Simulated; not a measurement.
# Unstable phonons of BaO

BaO (space group Pm3̄m, No. 221), a = 3.276 Å. The plot shows phonons computed with PBEsol from force constants that density-functional perturbation theory gave on 4 × 4 × 4 wavevectors (a plane-wave cutoff of 420 eV and 8 × 8 × 8 k-points), at the computed lattice constants.

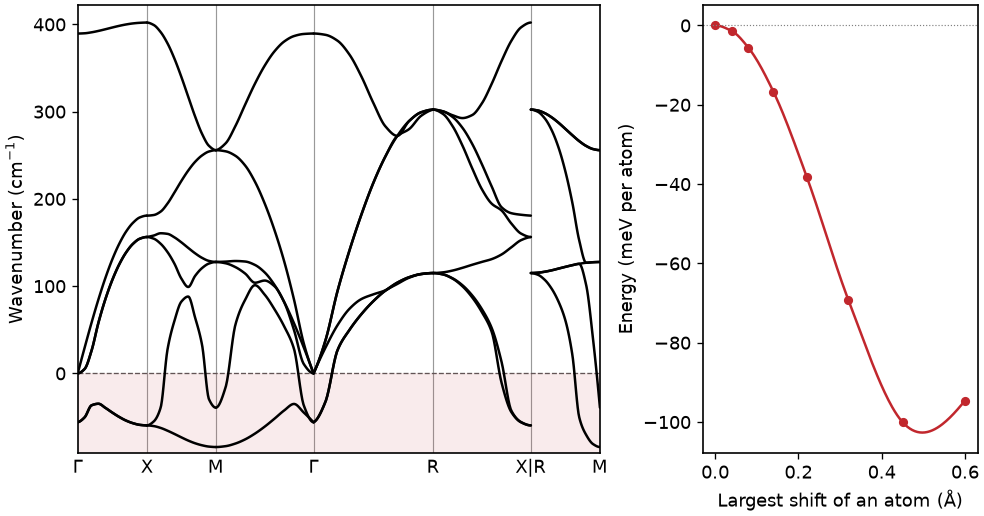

What lies below zero in the plot are imaginary frequencies. Two branches dip below zero; the softest mode has 84.5i cm⁻¹, at M. A static lattice of this kind isn't a minimum of the energy with PBEsol: displacing the atoms along the softest mode lowers it. In it Ba has 100 % of the kinetic energy. The right-hand panel shows the energy as the atoms are moved along this pattern in the fixed cell: it falls to −100.0 meV per atom at a shift of about 0.45 Å and then rises again, one side of a double well. Interpolated over the whole Brillouin zone, roughly 13 % of the modes are imaginary.

The structure was drawn up for calculations; no measured crystal of this kind stands behind it.

Cost of the run (DFPT phonons, PBEsol, BaO, 2 atoms, k-mesh 8×8×8, cutoff 420 eV, q-mesh 4×4×4): 92 s of wall time on 4 threads of Arm Neoverse N1, shared host.
